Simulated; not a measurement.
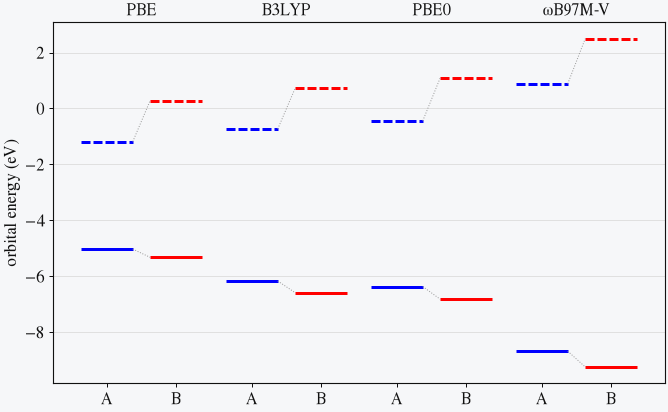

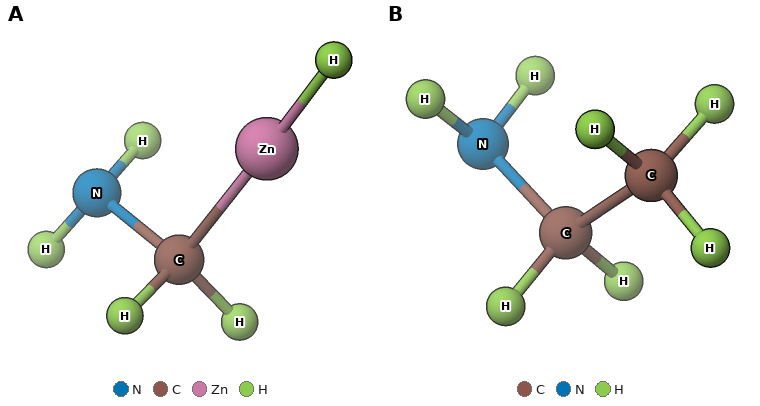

One change: A, CH₅NZn (SMILES N[CH2][ZnH]), becomes B, C₂H₇N (SMILES CCN). ZnH on C is replaced by CH₃. HOMO (solid) and LUMO (dashed) computed in def2-TZVPP at PBE0-D4/def2-TZVP geometries, both minima by their frequencies, gas phase. Empty levels above zero depend strongly on the basis.

Q: What does the change do to HOMO and LUMO?

A: PBE: the HOMO falls by 0.30 eV, the LUMO rises by 1.47 eV, and the separation goes from 3.84 to 5.61 eV. B3LYP: the HOMO falls by 0.42 eV, the LUMO rises by 1.46 eV, and the separation goes from 5.44 to 7.32 eV. PBE0: the HOMO falls by 0.45 eV, the LUMO rises by 1.53 eV, and the separation goes from 5.93 to 7.91 eV. ωB97M-V: the HOMO falls by 0.56 eV, the LUMO rises by 1.60 eV, and the separation goes from 9.57 to 11.73 eV.

Q: Do the functionals agree on the effect?

A: They agree on the direction for both levels; the HOMO shift lies between −0.56 and −0.30 eV and the LUMO shift between 1.46 and 1.60 eV, while the separations themselves differ by up to 6.1 eV between functionals.
